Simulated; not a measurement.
**Run report: AlBH2Cl, nudged elastic band**

- system: AlBH2Cl, multiplicity 2
- method: UKS LDA/def2-SVP

It belongs to a series of runs on one base structure; here: band between the two ends.

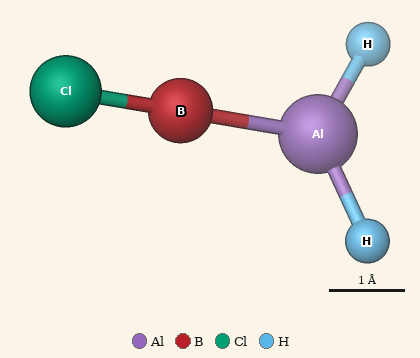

The structure as given in the input (ball-and-stick view, seen at a tilt). Sticks mark near contacts.

## The input
```yaml
crystal:
  periodic: [false, false, false]
  atoms:
    - { symbol: Al, position_ang: [-0.610173, 0.415309, -0.425063] }
    - { symbol: B, position_ang: [0.83601, -0.565108, 0.583869] }
    - { symbol: Cl, position_ang: [2.043051, -1.387549, 1.425301] }
    - { symbol: H, position_ang: [-1.438924, -0.42348, -1.507083] }
    - { symbol: H, position_ang: [-0.829964, 1.960829, -0.077025] }
magnetization:
  spin_polarized: true
  initial_magnetization: 1
basis:
  gaussian: { orbitals: def2-SVP }
hamiltonian:
  xc: lda
neb:
  order_check: false
  images: 7
  f_tol: 0.05
  max_iterations: 60
  final_atoms:
    - { symbol: Al, position_ang: [-1.07371097, -0.36825205, -0.57283453] }
    - { symbol: B, position_ang: [0.50330699, 0.34577652, 0.51432403] }
    - { symbol: Cl, position_ang: [1.65597809, -0.76064841, 1.24386719] }
    - { symbol: H, position_ang: [-1.64197547, -0.73649369, -2.03242803] }
    - { symbol: H, position_ang: [0.55640135, 1.51961863, 0.84707034] }
  initial_path:
    images:
      - { positions_ang: [[-0.610173, 0.415309, -0.425063], [0.83601, -0.565108, 0.583869], [2.043051, -1.387549, 1.425301], [-1.438924, -0.42348, -1.507083], [-0.829964, 1.960829, -0.077025]] }
      - { positions_ang: [[-0.66811658, 0.41886783, -0.47820054], [0.79519076, -0.45635558, 0.58441461], [1.99205539, -1.2854675, 1.41399124], [-1.48636185, -0.42557581, -1.55253673], [-0.63276773, 1.74853207, 0.03233042]] }
      - { positions_ang: [[-0.72606016, 0.42242667, -0.53133809], [0.75437152, -0.34760317, 0.58496023], [1.94105979, -1.18338601, 1.40268148], [-1.53379969, -0.42767163, -1.59799046], [-0.43557146, 1.53623513, 0.14168583]] }
      - { positions_ang: [[-0.78400374, 0.4259855, -0.58447563], [0.71355228, -0.23885075, 0.58550584], [1.89006418, -1.08130451, 1.39137173], [-1.58123754, -0.42976744, -1.64344419], [-0.23837518, 1.3239382, 0.25104125]] }
      - { positions_ang: [[-0.84194732, 0.42954434, -0.63761317], [0.67273304, -0.13009834, 0.58605146], [1.83906858, -0.97922301, 1.38006197], [-1.62867538, -0.43186325, -1.68889792], [-0.04117891, 1.11164126, 0.36039667]] }
      - { positions_ang: [[-0.89988824, 0.23009524, -0.62141851], [0.63037653, -0.01112962, 0.5681196], [1.79329596, -0.92457936, 1.34601327], [-1.6320004, -0.50802086, -1.77478045], [0.10821615, 1.2136356, 0.48206509]] }
      - { positions_ang: [[-0.95782915, 0.03064614, -0.60522385], [0.58802002, 0.10783909, 0.55018774], [1.74752334, -0.86993571, 1.31196458], [-1.63532542, -0.58417847, -1.86066297], [0.25761122, 1.31562995, 0.60373351]] }
      - { positions_ang: [[-1.01577006, -0.16880295, -0.58902919], [0.54566351, 0.22680781, 0.53225589], [1.70175072, -0.81529206, 1.27791589], [-1.63865045, -0.66033608, -1.9465455], [0.40700628, 1.41762429, 0.72540192]] }
      - { positions_ang: [[-1.07371097, -0.36825205, -0.57283453], [0.50330699, 0.34577652, 0.51432403], [1.65597809, -0.76064841, 1.24386719], [-1.64197547, -0.73649369, -2.03242803], [0.55640135, 1.51961863, 0.84707034]] }
```

Run on 1 thread of Arm Neoverse V1, 24 GiB of memory available, shared host.

Run as:
```bash
dft run input.yaml --threads 1 --pin off --max-ram 2048MiB --backend cpu --events-out ev --progress --plain --runs-dir out
```

## The program's output
```
Engine: dft, aarch64-unknown-linux-gnu
Functional definition: SPW92
  exchange = slater_x
  correlation = pw_c
658 factors; their error is unknown
mean field evaluation 1: about -19740.1703 eV, gradient 1.8e1 eV
mean field evaluation 2: about -19737.6675 eV, gradient 2.7e1 eV
mean field evaluation 4: about -19742.6234 eV, gradient 2.3e0 eV
mean field evaluation 8: about -19742.6846 eV, gradient 1.6e-2 eV
mean field evaluation 16: about -19741.6755 eV, gradient 3.6e0 eV
mean field -19742.65163535 eV, -725.5290655493 hartree, gradient 8.8e-5 eV, S^2 0.752100; 2 other end points of the search recorded, 0 dependent functions left out
the calculation of the forces begins
reference -19742.65166811 eV, -725.5290667530 hartree; 19, 18 occupied and 41, 42 virtual orbitals, 658 factors
658 factors; their error is unknown
mean field evaluation 32: about -19743.1733 eV, gradient 6.8e-1 eV
mean field -19743.14504373 eV, -725.5471979728 hartree, gradient 7.5e-6 eV, S^2 0.752369; 1 other end points of the search recorded, 0 dependent functions left out
[... from here on the field's lines of each further geometry are left out, up to the last ...]
NEB iter   1: max|band force component| = 4.754e0 eV/Å  barrier→ = 2.1149 eV  barrier← = 2.6083 eV  Δτ_max = 0.1957 Å  (640 SCF iters)
NEB iter   2: max|band force component| = 2.128e0 eV/Å  barrier→ = 1.0791 eV  barrier← = 1.5725 eV  Δτ_max = 0.1957 Å  (231 SCF iters)
NEB iter   3: max|band force component| = 1.042e0 eV/Å  barrier→ = 0.5296 eV  barrier← = 1.0230 eV  Δτ_max = 0.1916 Å  (218 SCF iters)
NEB iter   4: max|band force component| = 5.432e-1 eV/Å  barrier→ = 0.3775 eV  barrier← = 0.8709 eV  Δτ_max = 0.1924 Å  (208 SCF iters)
NEB iter   5: max|band force component| = 5.511e-1 eV/Å  barrier→ = 0.3361 eV  barrier← = 0.8295 eV  Δτ_max = 0.0979 Å  (208 SCF iters)
NEB iter   6: max|band force component| = 3.819e-1 eV/Å  barrier→ = 0.3384 eV  barrier← = 0.8319 eV  CI = image 3  Δτ_max = 0.1019 Å  (189 SCF iters)
NEB iter   7: max|band force component| = 3.065e-1 eV/Å  barrier→ = 0.3553 eV  barrier← = 0.8487 eV  CI = image 3  Δτ_max = 0.0642 Å  (199 SCF iters)
NEB iter   8: max|band force component| = 1.980e-1 eV/Å  barrier→ = 0.3546 eV  barrier← = 0.8480 eV  CI = image 3  Δτ_max = 0.0756 Å  (195 SCF iters)
NEB iter   9: max|band force component| = 1.844e-1 eV/Å  barrier→ = 0.3545 eV  barrier← = 0.8479 eV  CI = image 3  Δτ_max = 0.0559 Å  (186 SCF iters)
the calculation of the forces begins
reference -19743.13068942 eV, -725.5466704617 hartree; 19, 18 occupied and 41, 42 virtual orbitals, 658 factors
658 factors; their error is unknown
mean field -19742.29716312 eV, -725.5160389351 hartree, gradient 1.1e-5 eV, S^2 0.751789; 1 other end points of the search recorded, 0 dependent functions left out
the calculation of the forces begins
reference -19742.29719401 eV, -725.5160400703 hartree; 19, 18 occupied and 41, 42 virtual orbitals, 658 factors
NEB iter  10: max|band force component| = 4.717e-2 eV/Å  barrier→ = 0.3545 eV  barrier← = 0.8479 eV  CI = image 3  Δτ_max = 0.0000 Å  (449 SCF iters)
```

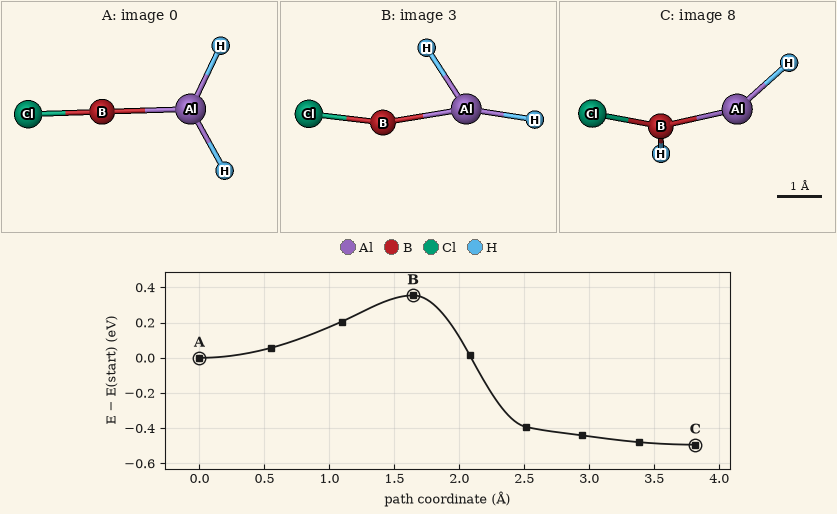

Images of the last band (counted from 0; ball-and-stick, seen at a tilt) above the energy along the path; the line is a cubic interpolation that uses the forces. The highest image is number 3, 0.354 eV above the start and 0.848 eV above the end (the climbing image); the end lies 0.493 eV below the start. The path is 3.82 Å long. The band converged in 10 iterations.

```
Total energy: -19742.29719401 eV, -725.5160400703 hartree
Atom 0 at    -0.684355     0.017209    -0.700512 Å, force    -0.001390    -0.000467     0.004746 eV/Å
Atom 1 at     0.712943    -0.581342     0.480511 Å, force     0.002777    -0.002327    -0.000519 eV/Å
Atom 2 at     1.971089    -0.645717     1.619327 Å, force    -0.000635     0.000329    -0.000344 eV/Å
Atom 3 at    -1.875044     0.012617    -1.736016 Å, force     0.001107     0.001395    -0.001454 eV/Å
Atom 4 at    -0.124633     1.197235     0.336689 Å, force    -0.001860     0.001070    -0.002429 eV/Å
Dipole moment:     0.008189    -0.024523    -0.022858 e Å
this run last wrote the band of iteration 10 to [file]
```

## The last band as extended XYZ (Å, eV, eV/Å)
```
5
Properties=species:S:1:pos:R:3:forces:R:3 image=0 energy=-19742.65163
Al   -0.6102    0.4153   -0.4251   -0.0098  -0.0037  -0.0112
B     0.8360   -0.5651    0.5839    0.0026  -0.0018   0.0022
Cl    2.0431   -1.3875    1.4253    0.0021  -0.0004   0.0016
H    -1.4389   -0.4235   -1.5071    0.0037   0.0037   0.0050
H    -0.8300    1.9608   -0.0770    0.0014   0.0022   0.0023
5
Properties=species:S:1:pos:R:3:forces:R:3 image=1 energy=-19742.59568
Al   -0.6427    0.2833   -0.5057    0.0092   0.0471   0.0311
B     0.8039   -0.6585    0.5215    0.0129   0.0129   0.0148
Cl    2.0644   -1.1206    1.5408    0.0149  -0.1000  -0.0215
H    -1.6235   -0.2822   -1.6294    0.0516  -0.0543   0.0270
H    -0.6021    1.7780    0.0729   -0.0887   0.0942  -0.0514
5
Properties=species:S:1:pos:R:3:forces:R:3 image=2 energy=-19742.44566
Al   -0.6677    0.1556   -0.5904    0.0093   0.0847   0.0672
B     0.7684   -0.6945    0.4802    0.0347  -0.0697  -0.0011
Cl    2.0238   -0.8492    1.5987    0.0333  -0.1263  -0.0135
H    -1.7651   -0.1322   -1.7035    0.0681  -0.0887   0.0205
H    -0.3594    1.5203    0.2150   -0.1454   0.2000  -0.0732
5
Properties=species:S:1:pos:R:3:forces:R:3 image=3 energy=-19742.29716
Al   -0.6844    0.0172   -0.7005   -0.0014  -0.0005   0.0047
B     0.7129   -0.5813    0.4805    0.0028  -0.0023  -0.0005
Cl    1.9711   -0.6457    1.6193   -0.0006   0.0003  -0.0003
H    -1.8750    0.0126   -1.7360    0.0011   0.0014  -0.0015
H    -0.1246    1.1972    0.3367   -0.0019   0.0011  -0.0024
5
Properties=species:S:1:pos:R:3:forces:R:3 image=4 energy=-19742.63534
Al   -0.6815   -0.1476   -0.8144    0.0248  -0.6142  -0.3606
B     0.6476   -0.3341    0.5039   -0.2931   0.9096   0.1129
Cl    1.9504   -0.6018    1.5918   -0.1120   0.1262  -0.0481
H    -1.9228    0.0888   -1.7429   -0.1922   0.2784  -0.0136
H     0.0062    0.9946    0.4616    0.5725  -0.7000   0.3093
5
Properties=species:S:1:pos:R:3:forces:R:3 image=5 energy=-19743.04406
Al   -0.8128   -0.4556   -0.7662   -0.0181  -0.1462  -0.0248
B     0.5902   -0.0903    0.5392    0.0069   0.1393  -0.0137
Cl    1.8399   -0.6088    1.6135   -0.0315  -0.0328  -0.0155
H    -1.9409    0.0324   -1.7835   -0.0326   0.0190  -0.0238
H     0.3236    1.1223    0.3970    0.0754   0.0206   0.0777
5
Properties=species:S:1:pos:R:3:forces:R:3 image=6 energy=-19743.09237
Al   -0.9642   -0.4923   -0.6311   -0.0145   0.0093   0.0295
B     0.5953    0.0473    0.5008   -0.0351   0.0437  -0.0193
Cl    1.8140   -0.6362    1.5280    0.0100  -0.0440  -0.0196
H    -1.8249   -0.1812   -1.9500    0.0135  -0.0435  -0.0303
H     0.3798    1.2623    0.5522    0.0261   0.0345   0.0397
5
Properties=species:S:1:pos:R:3:forces:R:3 image=7 energy=-19743.13066
Al   -1.0339   -0.4476   -0.5882   -0.0132   0.0183   0.0179
B     0.5447    0.1970    0.5177    0.0067   0.0318  -0.0354
Cl    1.7552   -0.6958    1.4022   -0.0110  -0.0246  -0.0097
H    -1.7435   -0.4622   -2.0313    0.0113  -0.0339  -0.0085
H     0.4776    1.4086    0.6996    0.0062   0.0084   0.0357
5
Properties=species:S:1:pos:R:3:forces:R:3 image=8 energy=-19743.14504
Al   -1.0737   -0.3683   -0.5728   -0.0091  -0.0052  -0.0023
B     0.5033    0.3458    0.5143   -0.0044  -0.0064   0.0132
Cl    1.6560   -0.7606    1.2439    0.0042   0.0009  -0.0034
H    -1.6420   -0.7365   -2.0324    0.0020   0.0007  -0.0049
H     0.5564    1.5196    0.8471    0.0072   0.0099  -0.0026
```

## Summary

```json
{"quantity": "outcome", "value": "converged"}
{"quantity": "highest image above the start", "value": "0.354 eV"}
{"quantity": "highest image above the end", "value": "0.848 eV"}
{"quantity": "wall time", "value": "86 s"}
{"quantity": "peak memory", "value": "0.12 GiB"}
```

## Remarks

Whether the highest image is a saddle point, and of what order, was not checked.
